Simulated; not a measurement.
Run report: CH9BOSi, geometry relaxation (part 1 of 2)

CH9BOSi, computed with RKS PBE/def2-SVP.

The input holds or restrains some coordinates. It belongs to a series of runs on one base structure; here: pulled along the bonds that form and break, towards end A. Figures and captions count atoms from 1; the log counts them from 0 in places.

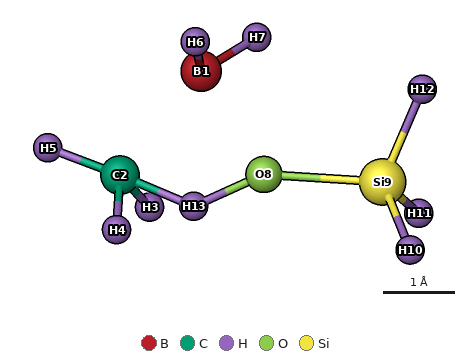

Fig. 1: The input geometry (ball-and-stick view, seen at a tilt; atoms are numbered from 1 in the order of the input). Bond lengths as drawn: B–H 1.19 Å, C–H 1.11 to 1.17 Å, H–O 1.16 Å, H–Si 1.46 Å and O–Si 1.68 Å.

### Input
```yaml
crystal:
  periodic: [false, false, false]
  atoms:
    - { symbol: B, position_ang: [0.0, 0.0, 0.0] }
    - { symbol: C, position_ang: [0.0, 0.0, 1.95] }
    - { symbol: H, position_ang: [-0.9996, -0.3092, 2.3205] }
    - { symbol: H, position_ang: [0.7676, -0.7111, 2.3205] }
    - { symbol: H, position_ang: [0.232, 1.0203, 2.3205] }
    - { symbol: H, position_ang: [1.0305, 0.0, -0.595] }
    - { symbol: H, position_ang: [-1.0305, 0.0, -0.595] }
    - { symbol: O, position_ang: [-0.219, -1.6079, 0.5392] }
    - { symbol: Si, position_ang: [-0.8631, -2.8547, -0.3844] }
    - { symbol: H, position_ang: [-0.0648, -4.0627, -0.197] }
    - { symbol: H, position_ang: [-2.2382, -3.1111, 0.0341] }
    - { symbol: H, position_ang: [-0.847, -2.4754, -1.7942] }
    - { symbol: H, position_ang: [-0.1495, -1.0979, 1.5797] }
basis:
  gaussian: { orbitals: def2-SVP }
hamiltonian:
  xc: pbe
relax:
  f_tol: 0.15
  max_steps: 25
  restrain:
    - { distance: [0, 7], at: 2.61, k: 30.0 }
    - { distance: [12, 1], at: 2.31, k: 30.0 }
    - { distance: [0, 1], at: 1.6, k: 30.0 }
    - { distance: [12, 7], at: 1.01, k: 30.0 }
```

Machine: 2 threads of AMD EPYC (Zen 5), 32 GiB of memory available, shared host.

Run as:
```bash
dft run input.yaml --threads 2 --pin off --max-ram 3072MiB --backend cpu --events-out ev --progress --plain --runs-dir out
```

### Log
```
The last accepted step is kept in [file] (removed where the run ends without a failure and the disk answers)
Engine: dft, x86_64-unknown-linux-gnu
Functional definition: PBE
  parameter kappa = 0.804
  parameter beta = 0.06672455060314922
  exchange = pbe_x(kappa = kappa, mu = beta*pi^2/3)
  correlation = pbe_c(beta = beta)
1173 factors; their error is unknown
mean field evaluation 1: about -11757.7450 eV, gradient 6.4e1 eV
mean field evaluation 2: about -11726.3888 eV, gradient 1.4e2 eV
mean field evaluation 4: about -11766.7983 eV, gradient 1.0e1 eV
mean field evaluation 8: about -11767.0278 eV, gradient 1.9e-1 eV
mean field evaluation 16: about -11766.9711 eV, gradient 1.3e-4 eV
mean field -11766.97111472 eV, -432.4282125264 hartree, gradient 2.3e-5 eV, S^2 0.000000; 0 other end points of the search recorded, 0 dependent functions left out
the calculation of the forces begins
reference -11766.97115411 eV, -432.4282139739 hartree; 21, 21 occupied and 84, 84 virtual orbitals, 1173 factors
relax step   1: F+E_penalty+E_count = -11766.97111472 eV  Δ(F+E_penalty+E_count) = +0.000e0 eV  max|allowed force component| = 5.987e0 eV/Å  E_restraint = 33.88248701 eV  max|allowed force component, restraints' pulls added| = 3.818e1 eV/Å  Δτ_max = 0.0000 Å  (27 SCF iters, accepted)
  distance B 0 - O 7 = 1.7100 Å
  distance H 12 - C 1 = 1.1683 Å
  distance B 0 - C 1 = 1.9500 Å
  distance H 12 - O 7 = 1.1608 Å
these checks for a lower state are left out or cut short: starts, cluster_reference, orbital_swaps, neighbouring_geometries, increment
1173 factors; their error is unknown
mean field -11767.90906392 eV, -432.4626815240 hartree, gradient 1.1e-5 eV, S^2 0.000000; 0 other end points of the search recorded, 0 dependent functions left out
[... from here on the field's lines of each further geometry are left out, up to the last ...]
relax step   2: F+E_penalty+E_count = -11767.90906392 eV  Δ(F+E_penalty+E_count) = -9.379e-1 eV  max|allowed force component| = 2.555e0 eV/Å  E_restraint = 17.53988321 eV  max|allowed force component, restraints' pulls added| = 2.602e1 eV/Å  Δτ_max = 0.1986 Å  (34 SCF iters, accepted)
relax step   3: F+E_penalty+E_count = -11767.79394887 eV  Δ(F+E_penalty+E_count) = +1.151e-1 eV  max|allowed force component| = 5.832e0 eV/Å  E_restraint = 7.29967507 eV  max|allowed force component, restraints' pulls added| = 1.491e1 eV/Å  Δτ_max = 0.1948 Å  (34 SCF iters, accepted)
relax step   4: F+E_penalty+E_count = -11767.82525731 eV  Δ(F+E_penalty+E_count) = -3.131e-2 eV  max|allowed force component| = 4.985e0 eV/Å  E_restraint = 1.96357002 eV  max|allowed force component, restraints' pulls added| = 7.197e0 eV/Å  Δτ_max = 0.1949 Å  (29 SCF iters, accepted)
relax step   5: F+E_penalty+E_count = -11768.51285105 eV  Δ(F+E_penalty+E_count) = -6.876e-1 eV  max|allowed force component| = 3.359e0 eV/Å  E_restraint = 0.22195340 eV  max|allowed force component, restraints' pulls added| = 2.301e0 eV/Å  Δτ_max = 0.1948 Å  (28 SCF iters, accepted)
relax step   6: F+E_penalty+E_count = -11769.29449303 eV  Δ(F+E_penalty+E_count) = -7.816e-1 eV  max|allowed force component| = 1.719e0 eV/Å  E_restraint = 0.03082332 eV  max|allowed force component, restraints' pulls added| = 1.203e0 eV/Å  Δτ_max = 0.1949 Å  (29 SCF iters, accepted)
relax step   7: F+E_penalty+E_count = -11769.55683864 eV  Δ(F+E_penalty+E_count) = -2.623e-1 eV  max|allowed force component| = 1.252e0 eV/Å  E_restraint = 0.01892293 eV  max|allowed force component, restraints' pulls added| = 5.827e-1 eV/Å  Δτ_max = 0.2000 Å  (28 SCF iters, accepted)
relax step   8: F+E_penalty+E_count = -11769.67414346 eV  Δ(F+E_penalty+E_count) = -1.173e-1 eV  max|allowed force component| = 8.548e-1 eV/Å  E_restraint = 0.01188958 eV  max|allowed force component, restraints' pulls added| = 3.611e-1 eV/Å  Δτ_max = 0.2000 Å  (28 SCF iters, accepted)
relax step   9: F+E_penalty+E_count = -11769.70357934 eV  Δ(F+E_penalty+E_count) = -2.944e-2 eV  max|allowed force component| = 6.984e-1 eV/Å  E_restraint = 0.01017813 eV  max|allowed force component, restraints' pulls added| = 1.551e-1 eV/Å  Δτ_max = 0.2000 Å  (27 SCF iters, accepted)
relax step  10: F+E_penalty+E_count = -11769.71501975 eV  Δ(F+E_penalty+E_count) = -1.144e-2 eV  max|allowed force component| = 6.958e-1 eV/Å  E_restraint = 0.01038112 eV  max|allowed force component, restraints' pulls added| = 8.510e-2 eV/Å  Δτ_max = 0.1571 Å  (28 SCF iters, accepted)
relax step  11: F+E_penalty+E_count = -11769.71034134 eV  Δ(F+E_penalty+E_count) = +4.678e-3 eV  max|allowed force component| = 8.493e-1 eV/Å  E_restraint = 0.00949490 eV  max|allowed force component, restraints' pulls added| = 3.115e-1 eV/Å  Δτ_max = 0.1711 Å  (26 SCF iters, rejected (line search))
relax step  12: F+E_penalty+E_count = -11769.71842930 eV  Δ(F+E_penalty+E_count) = -3.410e-3 eV  max|allowed force component| = 6.565e-1 eV/Å  E_restraint = 0.00998853 eV  max|allowed force component, restraints' pulls added| = 6.359e-2 eV/Å  Δτ_max = 0.0834 Å  (27 SCF iters, accepted)
the calculation of the forces begins
reference -11769.72086637 eV, -432.5292640357 hartree; 21, 21 occupied and 84, 84 virtual orbitals, 1173 factors
relax step  13: F+E_penalty+E_count = -11769.72082533 eV  Δ(F+E_penalty+E_count) = -2.396e-3 eV  max|allowed force component| = 6.350e-1 eV/Å  E_restraint = 0.00970117 eV  max|allowed force component, restraints' pulls added| = 9.098e-2 eV/Å  Δτ_max = 0.0975 Å  (28 SCF iters, accepted)
```

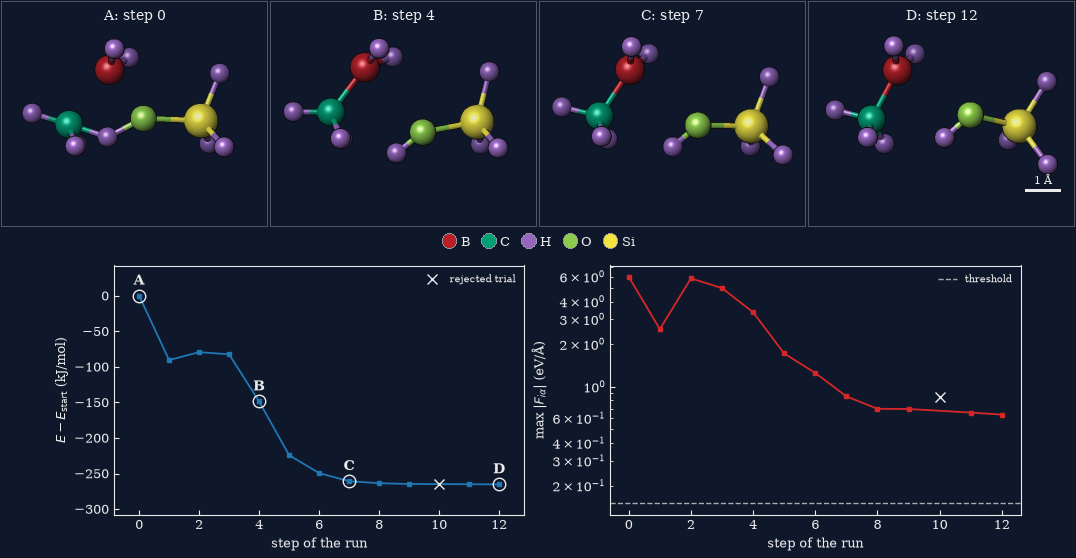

Fig. 2: Frames of the restrained relaxation (ball-and-stick view, seen on its broad side) above the curves, on which the letters mark them (the first geometry is step 0 here and step 1 in the log).

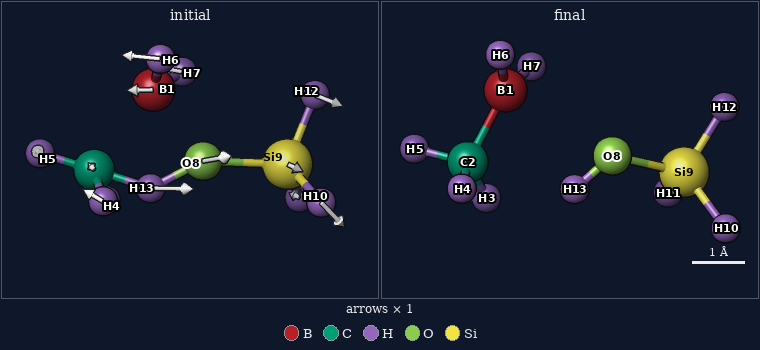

Fig. 3: Before (left) and after (right) the restrained relaxation, at one scale (ball-and-stick view, seen on its broad side). The white arrows give the displacements, at true length. Over 12 geometry steps the energy falls by 265.3 kJ/mol. Largest force component: 6 eV/Å at the start, 0.64 eV/Å at the end. The line search rejected the trial step at point 10 (counted from 0) and went back. The largest move after the best rigid fit is that of H13, 1.05 Å. Largest moves by element: H 1.05 Å, O 0.85 Å, B 0.55 Å, Si 0.36 Å, C 0.23 Å. Among the contacts that change: C2–H13 1.168 → 2.315 Å, B1–C2 1.950 → 1.588 Å, O8–H13 1.161 → 0.990 Å, Si9–H10 1.460 → 1.511 Å. Bonds break: C2–H13 (1.17 → 2.32 Å). Among the angles that change: Si9–O8–H13 147.3° → 116.3°, H3–C2–H5 109.4° → 105.3°, O8–Si9–H12 109.5° → 105.6°. (Atoms are counted from 1 in the order of the input.)

```
  distance B 0 - O 7 = 2.6022 Å
  distance H 12 - C 1 = 2.3154 Å
  distance B 0 - C 1 = 1.5882 Å
  distance H 12 - O 7 = 0.9896 Å
1173 factors; their error is unknown
mean field -11769.72082533 eV, -432.5292625276 hartree, gradient 8.8e-6 eV, S^2 0.000000; 1 other end points of the search recorded, 0 dependent functions left out
the calculation of the forces begins
reference -11769.72086637 eV, -432.5292640357 hartree; 21, 21 occupied and 84, 84 virtual orbitals, 1173 factors
Total energy: -11769.72086637 eV, -432.5292640357 hartree
Atom 0 at     0.061381     0.427224     0.322658 Å, force     0.017543    -0.321563     0.328302 eV/Å
Atom 1 at    -0.054081     0.225186     1.893704 Å, force    -0.003298     0.149577    -0.300553 eV/Å
Atom 2 at    -0.988494    -0.256628     2.250180 Å, force     0.019834     0.008606    -0.004462 eV/Å
Atom 3 at     0.833330    -0.233467     2.380045 Å, force    -0.009787     0.009108    -0.002826 eV/Å
Atom 4 at    -0.088461     1.269104     2.295802 Å, force     0.001425    -0.020978    -0.011944 eV/Å
Atom 5 at     1.146277     0.646380    -0.185245 Å, force    -0.021820     0.007835     0.005784 eV/Å
Atom 6 at    -0.944426     0.558381    -0.353375 Å, force    -0.001494    -0.010727     0.002176 eV/Å
Atom 7 at     0.262649    -2.159807     0.127462 Å, force    -0.088544     0.370561     0.603615 eV/Å
Atom 8 at    -0.949124    -3.206997    -0.438093 Å, force    -0.004532     0.015187    -0.019607 eV/Å
Atom 9 at    -0.664888    -4.633343    -0.027119 Å, force    -0.023036     0.090975    -0.003359 eV/Å
Atom 10 at    -2.314447    -2.816764     0.078033 Å, force     0.070868    -0.023400    -0.013045 eV/Å
Atom 11 at    -0.908532    -3.101549    -1.933857 Å, force     0.002971    -0.010000     0.050934 eV/Å
Atom 12 at     0.227216    -1.927419     1.088706 Å, force     0.039869    -0.265179    -0.635015 eV/Å
Dipole moment:    -0.141145    -0.144197     0.342751 e Å
```

### Trajectory as extended XYZ (Å, eV, eV/Å), 13 frames, from step=1 to step=13
```
13
Properties=species:S:1:pos:R:3:forces:R:3 step=1 energy=-11766.97112
B     0.0000    0.0000    0.0000   -0.4572  -2.7418   3.2414
C     0.0000    0.0000    1.9500    0.3872   5.9867  -0.1057
H    -0.9996   -0.3092    2.3205   -0.2205   0.5636   0.3380
H     0.7676   -0.7111    2.3205    0.6731   0.4677   0.5043
H     0.2320    1.0203    2.3205    0.0264  -0.3376   0.4365
H     1.0305    0.0000   -0.5950    0.7398   0.6251  -0.0173
H    -1.0305    0.0000   -0.5950   -0.7330   1.4206  -0.2229
O    -0.2190   -1.6079    0.5392    0.3791  -1.8345  -1.4071
Si   -0.8631   -2.8547   -0.3844    0.1757   0.1977   0.4416
H    -0.0648   -4.0627   -0.1970    0.4166  -0.7484   0.0990
H    -2.2382   -3.1111    0.0341   -0.8429  -0.2147   0.2144
H    -0.8470   -2.4754   -1.7942    0.0547   0.2957  -0.7374
H    -0.1495   -1.0979    1.5797   -0.5992  -3.6801  -2.7847
13
Properties=species:S:1:pos:R:3:forces:R:3 step=2 energy=-11767.90906
B     0.0116    0.1204    0.0585   -0.4704  -2.5545   2.5310
C     0.0156    0.1336    1.9238   -0.6936  -1.9475  -2.2943
H    -0.9861   -0.2841    2.3167    0.6162   1.1508  -0.3321
H     0.7612   -0.6781    2.3150   -0.1467   1.5288  -0.3586
H     0.2398    1.0570    2.3370    0.5588   2.2806   1.5100
H     1.0339    0.0113   -0.5890    0.2839   0.6044   0.2733
H    -1.0280    0.0202   -0.5883   -0.0593   1.1135   0.3044
O    -0.2204   -1.7579    0.5739    1.1876   1.4215   0.9452
Si   -0.8764   -2.8865   -0.3990   -0.3698  -0.7206  -0.0289
H    -0.0607   -4.0753   -0.1974    0.3465  -0.9573  -0.0864
H    -2.2497   -3.1151    0.0360   -0.9185  -0.3047   0.0836
H    -0.8460   -2.4717   -1.8024    0.0756   0.3071  -0.6073
H    -0.1762   -1.2835    1.5142   -0.4103  -1.9220  -1.9400
```

Timing: the PBE/def2-SVP relaxation behind this (13 atoms in its input) needed 9.2 s of wall time on 2 threads of AMD EPYC 9R45 (Zen 5). The machine was shared, so the time is rough. The program was a development build.
